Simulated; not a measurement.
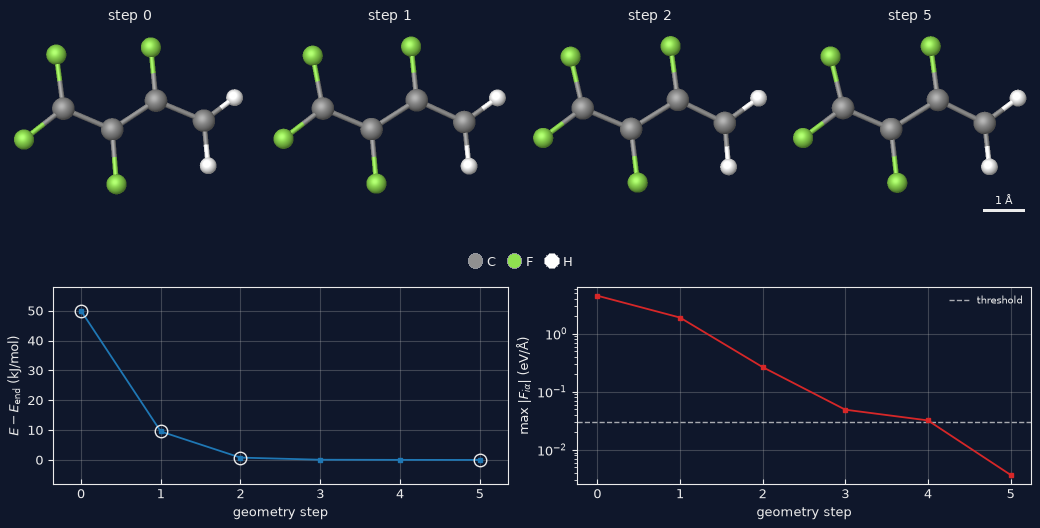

Frames of a relaxation of C4H2F4 (coarse preliminary run), marked on the history of the run. The picture is a ball-and-stick view, seen at a tilt.

The start comes from a force field.

Computed with RKS PBE-D4/def2-SVP. Set-up: force threshold 0.03 eV/Å; at most 200 steps.

### Describe the path.

The largest move after the best rigid fit is that of an F atom, 0.16 Å. Largest moves by element: F 0.16 Å, H 0.09 Å, C 0.06 Å. Among the contacts that change: C–C 1.376 → 1.460 Å, C–H 1.023 → 1.098 Å, C–F 1.358 → 1.317 Å, C–H 1.126 → 1.096 Å. Among the angles between lasting bonds that change: F–C–F 120.4° → 112.5°, C–C–F 117.5° → 125.0°, C–C–F 115.7° → 121.3°. After 5 geometry steps the energy has fallen by 50.0 kJ/mol. Largest force component: 4.5 eV/Å at the start, 0.0037 eV/Å at the end. From step 0 to 1: an F atom moves most (0.10 Å), energy −40.5 kJ/mol. From step 1 to 2: an F atom moves most (0.07 Å), energy −8.76 kJ/mol. From step 2 to 5: an H atom moves most (0.05 Å), energy −0.78 kJ/mol.

```csv
step,"E − E(0), kJ/mol","largest force component, eV/Å"
0,0.00,4.5221
1,-40.48,1.9007
2,-49.24,0.2662
3,-49.95,0.0492
4,-50.00,0.0322
5,-50.03,0.0037
```

A run of the calculation behind this (10 atoms in its input) took 7 s on 8 threads of Arm Neoverse V1. The command was `dft run in.yaml --threads 8 --pin off --events-out ev --progress --plain --max-ram 18278MiB`. The host was shared, and the program was a development build.
